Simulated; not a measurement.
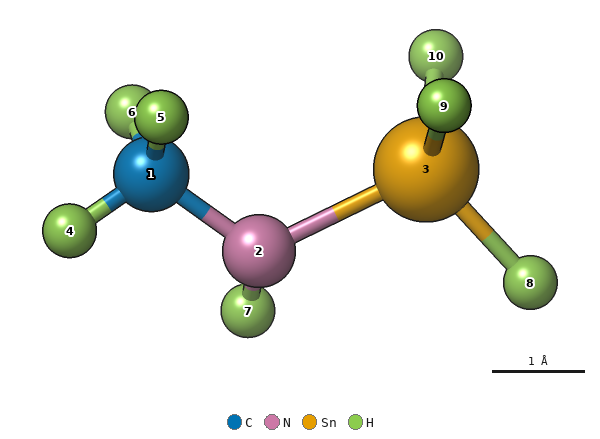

Fig. 1: The input geometry (ball-and-stick view, seen at an oblique angle; atoms are numbered from 1 in the order of the input). Sticks mark near contacts.

# Run report: CH7NSn (charge −1), geometry relaxation

CH7NSn, charge −1, multiplicity 2, computed with r2SCAN/def2-SVP, UKS, core potentials def2-SVP.

The geometry comes from this level: PBE0-D4/def2-TZVP. Figures and captions count atoms from 1; the log counts them from 0 in places.

### What the program printed
```
The last accepted step is kept in runs//last_step.txt (removed where the run ends without a failure and the disk answers)
Functional definition: r2SCAN
  name "r2SCAN"
  parameter k0 = 0.174
  parameter k1 = 0.065
  parameter a1 = 4.9479
  exchange = r2scan_x(k0 = k0, k1 = k1, a1 = a1)
  correlation = r2scan_c
1027 factors; their error is unknown
mean field evaluation 1: about -8465.7270 eV, gradient 2.1e1 eV
mean field evaluation 2: about -8464.3901 eV, gradient 2.8e1 eV
mean field evaluation 4: about -8468.0476 eV, gradient 1.5e0 eV
mean field evaluation 8: about -8468.0656 eV, gradient 6.7e-2 eV
mean field evaluation 16: about -8468.0342 eV, gradient 6.1e-4 eV
mean field evaluation 32: about -8467.6717 eV, gradient 1.7e0 eV
mean field -8468.03424586 eV, -311.1945186957 hartree, gradient 6.2e-5 eV, S^2 0.754418; 4 other end points of the search recorded, 0 dependent functions left out
the calculation of the forces begins
reference -8468.03426130 eV, -311.1945192628 hartree; 22, 21 occupied and 67, 68 virtual orbitals, 1027 factors
relax step   1: F+E_penalty+E_count = -8468.03424586 eV  Δ(F+E_penalty+E_count) = +0.000e0 eV  max|allowed force component| = 2.121e0 eV/Å  Δτ_max = 0.0000 Å  (69 SCF iters, accepted)
these checks for a lower state are left out or cut short: starts, cluster_reference, orbital_swaps, neighbouring_geometries, increment
1027 factors; their error is unknown
mean field -8468.49982817 eV, -311.2116285298 hartree, gradient 2.4e-5 eV, S^2 0.753759; 0 other end points of the search recorded, 0 dependent functions left out
[... from here on the field's lines of each further geometry are left out, up to the last ...]
relax step   2: F+E_penalty+E_count = -8468.49982817 eV  Δ(F+E_penalty+E_count) = -4.656e-1 eV  max|allowed force component| = 1.148e0 eV/Å  Δτ_max = 0.1949 Å  (40 SCF iters, accepted)
relax step   3: F+E_penalty+E_count = -8468.88260651 eV  Δ(F+E_penalty+E_count) = -3.828e-1 eV  max|allowed force component| = 1.285e0 eV/Å  Δτ_max = 0.1967 Å  (41 SCF iters, accepted)
relax step   4: F+E_penalty+E_count = -8469.19298828 eV  Δ(F+E_penalty+E_count) = -3.104e-1 eV  max|allowed force component| = 1.209e0 eV/Å  Δτ_max = 0.1954 Å  (39 SCF iters, accepted)
relax step   5: F+E_penalty+E_count = -8469.34980514 eV  Δ(F+E_penalty+E_count) = -1.568e-1 eV  max|allowed force component| = 5.432e-1 eV/Å  Δτ_max = 0.1943 Å  (33 SCF iters, accepted)
relax step   6: F+E_penalty+E_count = -8469.39660625 eV  Δ(F+E_penalty+E_count) = -4.680e-2 eV  max|allowed force component| = 3.543e-1 eV/Å  Δτ_max = 0.0923 Å  (34 SCF iters, accepted)
relax step   7: F+E_penalty+E_count = -8469.42635687 eV  Δ(F+E_penalty+E_count) = -2.975e-2 eV  max|allowed force component| = 1.645e-1 eV/Å  Δτ_max = 0.1587 Å  (33 SCF iters, accepted)
relax step   8: F+E_penalty+E_count = -8469.35851437 eV  Δ(F+E_penalty+E_count) = +6.784e-2 eV  max|allowed force component| = 9.243e-1 eV/Å  Δτ_max = 0.0924 Å  (33 SCF iters, rejected (line search))
relax step   9: F+E_penalty+E_count = -8469.43623695 eV  Δ(F+E_penalty+E_count) = -9.880e-3 eV  max|allowed force component| = 5.945e-2 eV/Å  Δτ_max = 0.0451 Å  (34 SCF iters, accepted)
relax step  10: F+E_penalty+E_count = -8469.44135746 eV  Δ(F+E_penalty+E_count) = -5.121e-3 eV  max|allowed force component| = 3.669e-2 eV/Å  Δτ_max = 0.1000 Å  (33 SCF iters, accepted)
relax step  11: F+E_penalty+E_count = -8469.44248112 eV  Δ(F+E_penalty+E_count) = -1.124e-3 eV  max|allowed force component| = 4.392e-2 eV/Å  Δτ_max = 0.0638 Å  (34 SCF iters, accepted)
relax step  12: F+E_penalty+E_count = -8469.44322855 eV  Δ(F+E_penalty+E_count) = -7.474e-4 eV  max|allowed force component| = 4.821e-2 eV/Å  Δτ_max = 0.0483 Å  (34 SCF iters, accepted)
relax step  13: F+E_penalty+E_count = -8469.44358868 eV  Δ(F+E_penalty+E_count) = -3.601e-4 eV  max|allowed force component| = 1.751e-2 eV/Å  Δτ_max = 0.0153 Å  (36 SCF iters, accepted)
relax step  14: F+E_penalty+E_count = -8469.44368937 eV  Δ(F+E_penalty+E_count) = -1.007e-4 eV  max|allowed force component| = 1.207e-2 eV/Å  Δτ_max = 0.0062 Å  (29 SCF iters, accepted)
the calculation of the forces begins
reference -8469.44372133 eV, -311.2463159637 hartree; 22, 21 occupied and 67, 68 virtual orbitals, 1027 factors
relax step  15: F+E_penalty+E_count = -8469.44370814 eV  Δ(F+E_penalty+E_count) = -1.876e-5 eV  max|allowed force component| = 2.497e-3 eV/Å  Δτ_max = 0.0023 Å  (28 SCF iters, accepted)
```

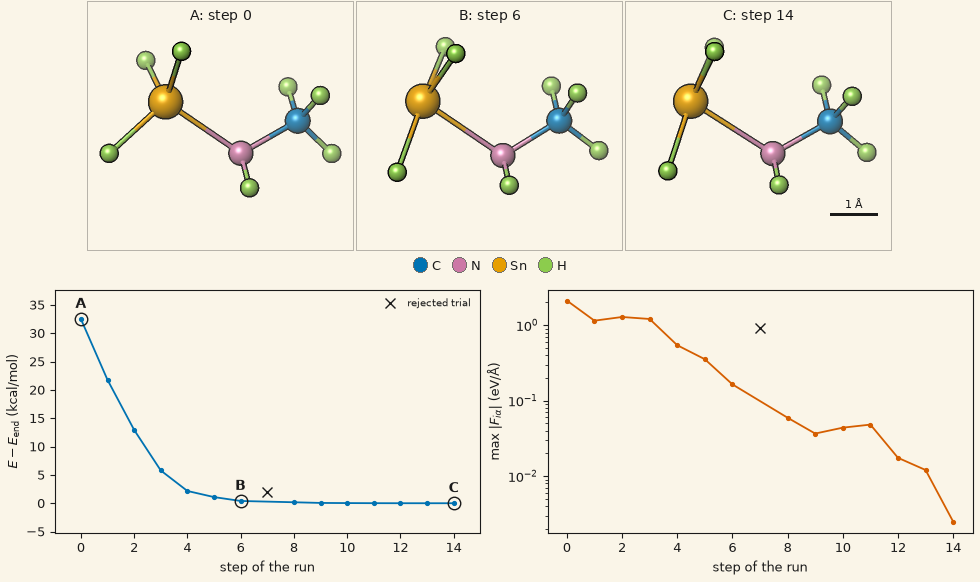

Fig. 2: Frames of the relaxation (ball-and-stick view, seen at a tilt) above the curves, on which the letters mark them (the first geometry is step 0 here and step 1 in the log).

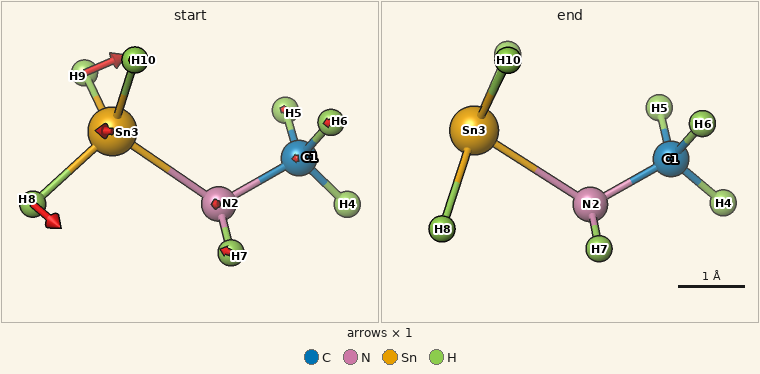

Fig. 3: Before (left) and after (right) the relaxation, at one scale (ball-and-stick view, seen at a tilt). The red arrows give the displacements, at true length. Over 14 geometry steps the energy falls by 32.5 kcal/mol. Largest force component: 2.1 eV/Å at the start, 0.0025 eV/Å at the end. The line search rejected the trial step at point 7 (counted from 0) and went back. The largest moves after the best rigid fit, 0.73 Å, are those of H8 and H9. Largest moves by element: H 0.73 Å, Sn 0.32 Å, N 0.15 Å, C 0.12 Å. Among the contacts that change: Sn3–H8 1.705 → 1.900 Å, Sn3–H9 1.706 → 1.884 Å, N2–Sn3 2.028 → 2.143 Å, Sn3–H10 1.718 → 1.799 Å. Among the angles that change: H8–Sn3–H9 112.5° → 165.5°, N2–Sn3–H8 106.4° → 85.1°, N2–Sn3–H9 105.8° → 86.8°. (Atoms are counted from 1 in the order of the input.)

```
1027 factors; their error is unknown
mean field -8469.44370814 eV, -311.2463154788 hartree, gradient 2.7e-5 eV, S^2 0.760447; 1 other end points of the search recorded, 0 dependent functions left out
the calculation of the forces begins
reference -8469.44372133 eV, -311.2463159637 hartree; 22, 21 occupied and 67, 68 virtual orbitals, 1027 factors
Total energy: -8469.44372133 eV, -311.2463159637 hartree
Atom 0 at    -0.871940     0.664544    -0.795647 Å, force    -0.002001    -0.002476    -0.000495 eV/Å
Atom 1 at    -0.386104    -0.622340    -0.384767 Å, force    -0.000682    -0.001195     0.001872 eV/Å
Atom 2 at     0.852216    -0.774114     1.358169 Å, force     0.001690    -0.001183    -0.002497 eV/Å
Atom 3 at    -1.662487     0.600456    -1.583220 Å, force     0.000968     0.001192     0.000878 eV/Å
Atom 4 at    -1.337178     1.174333     0.069369 Å, force     0.000844     0.000476     0.000251 eV/Å
Atom 5 at    -0.109507     1.389951    -1.189073 Å, force     0.000614     0.001145    -0.001265 eV/Å
Atom 6 at     0.111796    -1.075543    -1.153177 Å, force     0.001156     0.000317    -0.000578 eV/Å
Atom 7 at     1.641501    -2.256616     0.469327 Å, force    -0.000384     0.000811     0.000313 eV/Å
Atom 8 at    -0.328925     0.444634     2.175031 Å, force    -0.001710     0.001337     0.001389 eV/Å
Atom 9 at     2.173927     0.403594     1.036889 Å, force    -0.000494    -0.000424     0.000132 eV/Å
Dipole moment:    -0.042509     0.064750    -0.146087 e Å
```

### Trajectory as extended XYZ (Å, eV, eV/Å), 10 of the 15 frames kept, from step=1 to step=15
```
10
Properties=species:S:1:pos:R:3:forces:R:3 step=1 energy=-8468.03425
C    -0.8984    0.7580   -0.8792    0.0712  -0.8264  -0.0230
N    -0.3430   -0.5329   -0.5165   -2.1206   0.3123  -0.6423
Sn    0.8973   -0.6294    1.0851    1.9274  -0.0250   1.6328
H    -1.6642    0.6376   -1.6527   -0.3653   0.0944  -0.3862
H    -1.3968    1.2011   -0.0117   -0.1393   0.2161   0.4013
H    -0.1682    1.4946   -1.2475    0.3966   0.5087  -0.2065
H     0.0373   -1.0040   -1.3262    0.4684  -0.3245  -0.6351
H     1.4517   -2.2390    1.1699   -0.0205  -0.3081  -0.2365
H    -0.0526   -0.1955    2.4337   -0.4814   0.1924   0.0002
H     2.2202    0.4584    0.9480    0.2634   0.1600   0.0952
10
Properties=species:S:1:pos:R:3:forces:R:3 step=3 energy=-8468.88261
C    -0.9169    0.7131   -0.8484    0.3191  -0.2212   0.2889
N    -0.4315   -0.5907   -0.4217    0.7808   0.0572  -0.1486
Sn    1.0726   -0.6212    1.2300   -0.7298  -0.5420   1.2846
H    -1.6804    0.6406   -1.6564   -0.0116  -0.0083   0.0035
H    -1.4109    1.2106    0.0132    0.0470  -0.0290  -0.0800
H    -0.1361    1.4390   -1.2102   -0.1508  -0.0210  -0.0290
H     0.0445   -1.0405   -1.2255   -0.1863   0.2018   0.2435
H     1.4666   -2.3305    0.8588    0.0714  -0.1151  -0.6884
H    -0.3173    0.0130    2.2409   -0.0963   0.3913  -0.1981
H     2.3927    0.5156    1.0222   -0.0434   0.2864  -0.6762
10
Properties=species:S:1:pos:R:3:forces:R:3 step=4 energy=-8469.19299
C    -0.8914    0.6935   -0.8162    0.3173  -0.2134   0.3854
N    -0.4125   -0.6050   -0.3629    0.8930   0.1002  -0.3028
Sn    1.0730   -0.6565    1.3541   -1.2087  -0.4249  -0.0406
H    -1.6474    0.6171   -1.6362    0.0335  -0.0220   0.0567
H    -1.3976    1.2058    0.0329    0.0706  -0.0570  -0.1343
H    -0.1093    1.4228   -1.1814   -0.1791  -0.0938   0.0180
H     0.0918   -1.0470   -1.1605   -0.2819   0.2238   0.4524
H     1.4688   -2.3486    0.6642    0.1091   0.1991  -0.1297
H    -0.4281    0.1370    2.1920    0.3117   0.1570   0.0023
H     2.3359    0.5299    0.9168   -0.0655   0.1311  -0.3074
10
Properties=species:S:1:pos:R:3:forces:R:3 step=6 energy=-8469.39661
C    -0.8468    0.6716   -0.7771    0.0665  -0.3543   0.1548
N    -0.3812   -0.6356   -0.3631    0.0190   0.2429  -0.0734
Sn    0.9282   -0.7220    1.3720   -0.0379   0.0488  -0.3494
H    -1.5874    0.6132   -1.6075   -0.0612   0.0231  -0.0570
H    -1.3672    1.1611    0.0682    0.0192   0.0152   0.0109
H    -0.0661    1.4033   -1.1143    0.0436   0.0321   0.0101
H     0.1352   -1.0587   -1.1431   -0.0324  -0.0009   0.1580
H     1.5110   -2.3036    0.5527    0.1215  -0.0614  -0.0480
H    -0.3706    0.2972    2.2044   -0.0662   0.1655   0.0678
H     2.1280    0.5224    0.8106   -0.0723  -0.1110   0.1263
10
Properties=species:S:1:pos:R:3:forces:R:3 step=7 energy=-8469.42636
C    -0.8422    0.6538   -0.7648   -0.0996  -0.0057  -0.0849
N    -0.4216   -0.6692   -0.3779   -0.0599   0.1645  -0.0855
Sn    0.8537   -0.7582    1.3349    0.0481   0.0411   0.0958
H    -1.5778    0.6456   -1.6091    0.0526  -0.0052   0.0598
H    -1.3536    1.1398    0.0883    0.0047  -0.0087  -0.0211
H    -0.0337    1.3747   -1.0675   -0.0233  -0.0601   0.0073
H     0.1101   -1.0908   -1.1429   -0.0151  -0.0388   0.0060
H     1.6330   -2.3009    0.4827   -0.0022   0.1123   0.0373
H    -0.3452    0.4535    2.1936    0.0603  -0.1042  -0.0528
H     2.0605    0.5004    0.8656    0.0344  -0.0951   0.0383
10
Properties=species:S:1:pos:R:3:forces:R:3 step=9 energy=-8469.43624
C    -0.8499    0.6586   -0.7717    0.0002  -0.0355  -0.0493
N    -0.4231   -0.6569   -0.3728   -0.0329   0.0594  -0.0127
Sn    0.8606   -0.7561    1.3428   -0.0024  -0.0053   0.0282
H    -1.5865    0.6395   -1.6122    0.0103  -0.0002   0.0183
H    -1.3572    1.1563    0.0760   -0.0064  -0.0040   0.0105
H    -0.0399    1.3703   -1.0861   -0.0202   0.0144  -0.0191
H     0.0960   -1.0921   -1.1388   -0.0090  -0.0192   0.0096
H     1.6389   -2.2705    0.4860    0.0113   0.0266  -0.0073
H    -0.3468    0.4247    2.1927    0.0207  -0.0121  -0.0149
H     2.0911    0.4751    0.8870    0.0283  -0.0240   0.0367
10
Properties=species:S:1:pos:R:3:forces:R:3 step=10 energy=-8469.44136
C    -0.8559    0.6600   -0.7816   -0.0148  -0.0045  -0.0367
N    -0.4192   -0.6465   -0.3726    0.0312   0.0209  -0.0133
Sn    0.8515   -0.7664    1.3498    0.0025  -0.0078   0.0100
H    -1.6153    0.6261   -1.5995   -0.0205   0.0035  -0.0124
H    -1.3418    1.1669    0.0732   -0.0026   0.0134   0.0031
H    -0.0610    1.3733   -1.1326   -0.0101  -0.0214   0.0033
H     0.0806   -1.1055   -1.1377   -0.0100   0.0222   0.0084
H     1.6571   -2.2399    0.4551   -0.0005  -0.0060   0.0186
H    -0.3424    0.4393    2.1759    0.0184  -0.0189   0.0116
H     2.1297    0.4414    0.9729    0.0064  -0.0013   0.0075
10
Properties=species:S:1:pos:R:3:forces:R:3 step=12 energy=-8469.44323
C    -0.8754    0.6623   -0.7950   -0.0031   0.0065  -0.0095
N    -0.3872   -0.6256   -0.3877    0.0033   0.0482   0.0080
Sn    0.8486   -0.7720    1.3577    0.0224  -0.0311   0.0092
H    -1.6593    0.5973   -1.5882   -0.0150   0.0049  -0.0083
H    -1.3493    1.1676    0.0683    0.0105  -0.0074  -0.0065
H    -0.1133    1.3917   -1.1823   -0.0053  -0.0033   0.0132
H     0.1237   -1.0650   -1.1557   -0.0018  -0.0213   0.0073
H     1.6351   -2.2568    0.4699    0.0017  -0.0040   0.0065
H    -0.3210    0.4567    2.1804   -0.0031  -0.0036  -0.0184
H     2.1815    0.3926    1.0355   -0.0096   0.0110  -0.0014
10
Properties=species:S:1:pos:R:3:forces:R:3 step=13 energy=-8469.44359
C    -0.8731    0.6647   -0.7943    0.0144  -0.0115   0.0018
N    -0.3881   -0.6228   -0.3823    0.0087   0.0018  -0.0141
Sn    0.8537   -0.7758    1.3589   -0.0135   0.0175  -0.0097
H    -1.6592    0.5996   -1.5857   -0.0067   0.0026  -0.0024
H    -1.3428    1.1747    0.0682    0.0036  -0.0034   0.0030
H    -0.1088    1.3900   -1.1847   -0.0038   0.0012   0.0035
H     0.1133   -1.0727   -1.1507   -0.0064  -0.0042   0.0021
H     1.6419   -2.2580    0.4683   -0.0032   0.0032   0.0036
H    -0.3279    0.4470    2.1709    0.0042  -0.0052   0.0109
H     2.1743    0.4022    1.0344    0.0027  -0.0020   0.0011
10
Properties=species:S:1:pos:R:3:forces:R:3 step=15 energy=-8469.44371
C    -0.8719    0.6645   -0.7956   -0.0020  -0.0025  -0.0005
N    -0.3861   -0.6223   -0.3848   -0.0007  -0.0012   0.0019
Sn    0.8522   -0.7741    1.3582    0.0017  -0.0012  -0.0025
H    -1.6625    0.6005   -1.5832    0.0010   0.0012   0.0009
H    -1.3372    1.1743    0.0694    0.0008   0.0005   0.0003
H    -0.1095    1.3900   -1.1891    0.0006   0.0011  -0.0013
H     0.1118   -1.0755   -1.1532    0.0012   0.0003  -0.0006
H     1.6415   -2.2566    0.4693   -0.0004   0.0008   0.0003
H    -0.3289    0.4446    2.1750   -0.0017   0.0013   0.0014
H     2.1739    0.4036    1.0369   -0.0005  -0.0004   0.0001
```

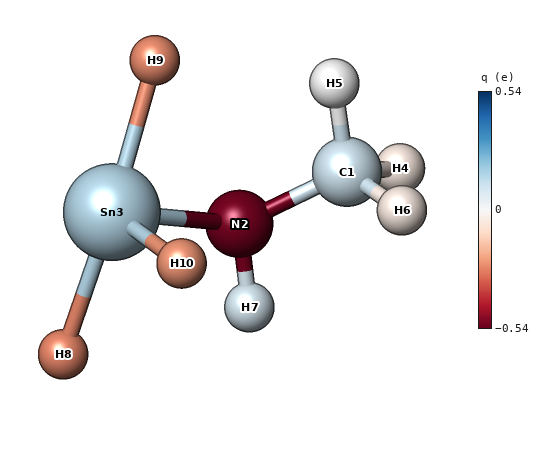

Fig. 4: Mulliken charges, as the colour of each atom (ball-and-stick view, seen at an oblique angle; atoms are numbered from 1 in the order of the input). By element: C +0.11, N −0.51, Sn +0.16 and H −0.26 to +0.09 e.

The run was set up as follows.

### The input
```yaml
basis:
  gaussian: {orbitals: def2-SVP}
crystal:
  periodic: [false, false, false]
  atoms:
    - {symbol: C, position_ang: [-0.898400, 0.758000, -0.879200]}
    - {symbol: "N", position_ang: [-0.343000, -0.532900, -0.516500]}
    - {symbol: Sn, position_ang: [0.897300, -0.629400, 1.085100]}
    - {symbol: H, position_ang: [-1.664200, 0.637600, -1.652700]}
    - {symbol: H, position_ang: [-1.396800, 1.201100, -0.011700]}
    - {symbol: H, position_ang: [-0.168200, 1.494600, -1.247500]}
    - {symbol: H, position_ang: [0.037300, -1.004000, -1.326200]}
    - {symbol: H, position_ang: [1.451700, -2.239000, 1.169900]}
    - {symbol: H, position_ang: [-0.052600, -0.195500, 2.433700]}
    - {symbol: H, position_ang: [2.220200, 0.458400, 0.948000]}
total_charge: -1
magnetization: {spin_polarized: true, initial_magnetization: 1}
hamiltonian: {xc: r2scan}
relax: {}
```

Run as:
```bash
dft run job.yaml --threads 1 --pin off --max-ram 3480MiB --events-out events.jsonl --progress --plain --runs-dir runs
```

### Summary

```csv
quantity,value
outcome,converged
total energy,−311.246316 hartree
basis functions,89
largest force,0.003 eV/Å
⟨S²⟩,0.760
SCF solution under orbital rotations,stable
hardware,"1 thread of Arm Neoverse V1, 24 GiB of memory available, shared host"
wall time,2.4 min
peak memory,0.2 GiB
```
